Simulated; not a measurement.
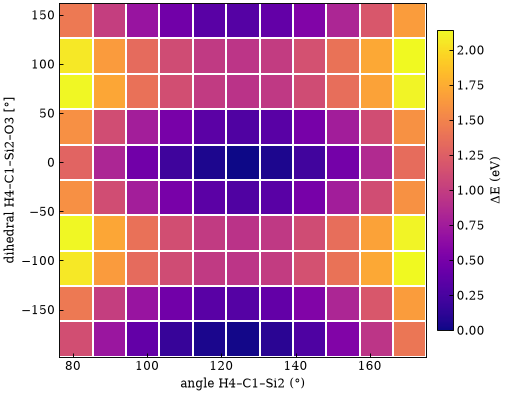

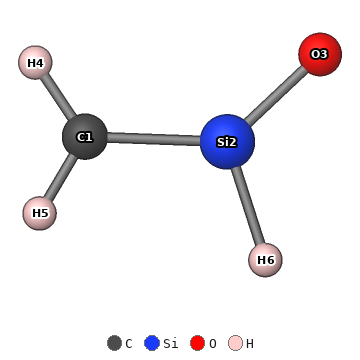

Energy landscape of CH3OSi, SMILES C=[SiH][O-], charge −1. The first coordinate is: angle H4–C1–Si2; the second: dihedral H4–C1–Si2–O3. Nothing is relaxed (all other coordinates rigid). The grid has 11 × 10 points; 66 points were computed and 44 follow by symmetry. All energies are given in eV relative to the lowest grid point. Energies and slopes of some neighbouring points disagree (a jump in structure or state, or too coarse a mesh). Theory: RKS PBE0-D4/def2-TZVPD.

The picture shows one coloured cell a grid point. The second picture is the structure at the lowest point.

Describe this landscape.

The lowest grid point is at angle H4–C1–Si2 = 125.8°, dihedral H4–C1–Si2–O3 = 0°. Some other grid points that lie below all their computed neighbours, which need not make them true minima: angle H4–C1–Si2 = 125.8°, dihedral H4–C1–Si2–O3 = −180° (0.024 eV higher). The highest grid point, angle H4–C1–Si2 = 170.8°, dihedral H4–C1–Si2–O3 = −108°, lies 2.15 eV above the lowest.

The values on the grid:

| dihedral H4–C1–Si2–O3 ↓, angle H4–C1–Si2 → | 80.8 | 89.8 | 98.8 | 107.8 | 116.8 | 125.8 | 134.8 | 143.8 | 152.8 | 161.8 | 170.8 |
| --- | --- | --- | --- | --- | --- | --- | --- | --- | --- | --- | --- |
| 144 | 1.43 | 1.01 | 0.69 | 0.47 | 0.34 | 0.32 | 0.39 | 0.56 | 0.83 | 1.19 | 1.65 |
| 108 | 2.06 | 1.65 | 1.33 | 1.11 | 0.98 | 0.94 | 0.99 | 1.14 | 1.39 | 1.73 | 2.15 |
| 72 | 2.14 | 1.71 | 1.38 | 1.13 | 0.98 | 0.93 | 0.97 | 1.11 | 1.35 | 1.69 | 2.11 |
| 36 | 1.58 | 1.12 | 0.77 | 0.51 | 0.35 | 0.29 | 0.34 | 0.50 | 0.76 | 1.12 | 1.59 |
| 0 | 1.29 | 0.83 | 0.47 | 0.21 | 0.05 | 0.00 | 0.05 | 0.21 | 0.48 | 0.86 | 1.35 |
| −36 | 1.58 | 1.12 | 0.77 | 0.51 | 0.35 | 0.29 | 0.34 | 0.50 | 0.76 | 1.12 | 1.59 |
| −72 | 2.14 | 1.71 | 1.38 | 1.13 | 0.98 | 0.93 | 0.97 | 1.11 | 1.35 | 1.69 | 2.11 |
| −108 | 2.06 | 1.65 | 1.33 | 1.11 | 0.98 | 0.94 | 0.99 | 1.14 | 1.39 | 1.73 | 2.15 |
| −144 | 1.43 | 1.01 | 0.69 | 0.47 | 0.34 | 0.32 | 0.39 | 0.56 | 0.83 | 1.19 | 1.65 |
| −180 | 1.13 | 0.70 | 0.39 | 0.17 | 0.05 | 0.02 | 0.10 | 0.28 | 0.56 | 0.94 | 1.41 |

Each point was launched as `dft run input.yaml --threads 1 --pin off --max-ram 2560MiB --backend cpu --events-out ev --progress --plain --runs-dir out`. Time for the 66 points that were run: 4.9 min on 1 thread of Arm Neoverse V2, with other jobs on the host.
